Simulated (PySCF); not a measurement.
# CH4N (SMILES C[NH]): USVWN5/STO-3G

What is the vertical ionisation energy of CH4N at USVWN5/STO-3G? Input form: a Python script.

The calculation is run with PySCF 2.14.0.

4 further runs of the same task are left out: 4 set aside as unsound or not needed.

**1. The system as given**

CH4N: 6 atoms, total charge 0, spin state doublet. As SMILES, `C[NH]`. The coordinates come from a PBE0-D4/def2-TZVP relaxation.

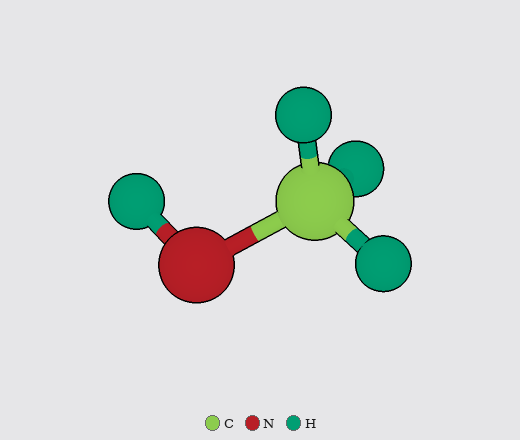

The structure, seen from a chosen angle (carbon green, nitrogen red, hydrogen teal).

**2. A single-point energy at USVWN5/STO-3G**

Input file input.py:

```python
from pyscf import gto, dft

mol = gto.M(
    atom=[
    ('C', (-0.068100, -0.273300, -0.237300)),
    ('N', (-0.284200, 0.423100, 0.992400)),
    ('H', (-0.267300, 0.373500, -1.106000)),
    ('H', (-0.712900, -1.151300, -0.303700)),
    ('H', (0.978900, -0.597100, -0.342200)),
    ('H', (0.353600, 1.225100, 0.996700)),
],
    max_memory=1860,
    basis='sto-3g',
    verbose=3,
    charge=0,
    spin=1,
)

mf = dft.UKS(mol, xc='svwn')
mf.grids.level = 5
mf.conv_tol = 1e-10
mf.kernel()
if not mf.converged:
    mf = mf.newton().run(mf.mo_coeff, mf.mo_occ)

etot = mf.e_tot
print('E(%s) = %.9f' % ('SVWN5', etot))
```

The run is started by

```sh
OMP_NUM_THREADS=1 python input.py
```

Output:

```text
converged SCF energy = -93.111632471087  <S^2> = 0.75171133  2S+1 = 2.0017106
E(SVWN5) = -93.111632471
```

Wall time 2 s (1 thread of Arm Neoverse V2, shared host); peak memory 0.14 GiB.

**3. The singlet cation**

Input file job.py:

```python
from pyscf import gto, dft

mol = gto.M(
    atom=[
    ('C', (-0.068100, -0.273300, -0.237300)),
    ('N', (-0.284200, 0.423100, 0.992400)),
    ('H', (-0.267300, 0.373500, -1.106000)),
    ('H', (-0.712900, -1.151300, -0.303700)),
    ('H', (0.978900, -0.597100, -0.342200)),
    ('H', (0.353600, 1.225100, 0.996700)),
],
    basis='sto-3g',
    max_memory=1860,
    charge=1,
    spin=0,
    verbose=3,
)

calc0 = dft.RKS(mol)
calc0.xc = 'svwn'
calc0.conv_tol = 1e-10
calc0.grids.level = 5
calc0.kernel()
if not calc0.converged:
    calc0 = calc0.newton().run(calc0.mo_coeff, calc0.mo_occ)

e_final = calc0.e_tot
print('E(%s) = %.9f' % ('SVWN5', e_final))
```

The run is started by

```sh
OMP_NUM_THREADS=1 python job.py
```

Output:

```text
SCF not converged.
SCF energy = -92.7882465627812
converged SCF energy = -92.7882465741505
E(SVWN5) = -92.788246574
```

Wall time 2.4 s (1 thread of Arm Neoverse V2, shared host); peak memory 0.15 GiB.

**4. Outcome**

Level: USVWN5/STO-3G.

| quantity | value |
| --- | --- |
| doublet CH4N: total energy | -93.11163 Eh |
| doublet CH4N: dipole moment | 1.92 D |
| doublet CH4N: HOMO energy (highest over α and β) | -2.57 eV |
| doublet CH4N: LUMO energy (lowest over α and β) | -0.69 eV |
| doublet CH4N: ⟨S²⟩ | 0.752 |
| singlet cation: total energy | -92.78825 Eh |
| singlet cation: HOMO energy | -14.26 eV |
| singlet cation: LUMO energy | -14.15 eV |
| singlet cation: HOMO–LUMO gap | 0.11 eV |
| vertical ionisation energy (to the singlet cation) | 8.800 eV |

In words: The vertical ionisation energy comes to 8.80 eV (849 kJ/mol). Only the singlet of the ionised species was computed; a triplet could lie lower. In a minimal basis such a difference can be off by several eV, whatever the method. Mulliken charges (doublet CH4N) run from -0.25 on N2 to +0.16 on H6. Mulliken charges (singlet cation) run from -0.22 on C1 to +0.33 on H6.
